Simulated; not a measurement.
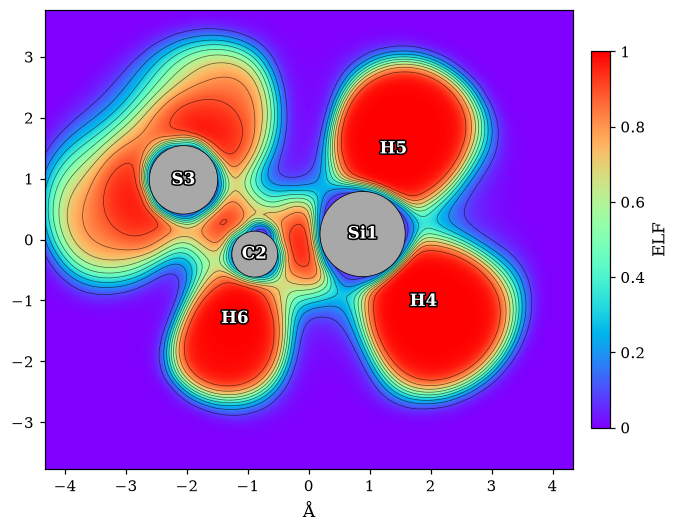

The picture shows: CH₃SSi (doublet). ELF on the molecular plane. Grey discs cover the atomic cores.

Level of theory: UKS BLYP/def2-SVPD.

The calculation's input:

```
crystal:
  periodic: [false, false, false]
  atoms:
    - { symbol: Si, position_ang: [-0.80325, 0.41992, -0.72629] }
    - { symbol: C, position_ang: [0.33663, -0.62231, 0.15524] }
    - { symbol: S, position_ang: [1.33311, -0.03961, 1.42628] }
    - { symbol: H, position_ang: [-1.51256, -0.34658, -1.74489] }
    - { symbol: H, position_ang: [-1.28951, 1.80518, -0.79172] }
    - { symbol: H, position_ang: [0.7201, -1.64003, 0.2281] }
magnetization:
  spin_polarized: true
  initial_magnetization: 1
basis:
  gaussian: { orbitals: def2-SVPD }
hamiltonian:
  xc: blyp
relax:
  f_tol: 0.02
  max_steps: 50
output:
  orbitals: {}
```

Launched as:

```sh
dft run input.yaml --threads 2 --pin off --max-ram 3072MiB --backend cpu --events-out ev --progress --plain --runs-dir out
```

The fields are those of the relaxed geometry.

Q: What does the map show?

A: The section cuts through Si, C, S and H sites. C–S (1.69 Å): the ELF peaks at about 0.90 between the atoms, as expected for a covalent bond. C–Si (1.80 Å): the ELF peaks at about 0.95 between the atoms: a covalent bond. C–H (1.11 Å): the ELF climbs to about 1 towards the hydrogen, as it does in any bond to H; an ordinary covalent bond to hydrogen. Si–H (1.49 Å): the ELF climbs to about 1 towards the hydrogen. The ELF also peaks beside S3, away from the bonds: non-bonding electrons, paired or unpaired.

Time and hardware: the BLYP/def2-SVPD relaxation behind this (6 atoms in its input) took 26 s of wall time on 2 threads of Arm Neoverse V2, with a peak memory of 0.19 GiB. The host was shared, and the program was a development build.
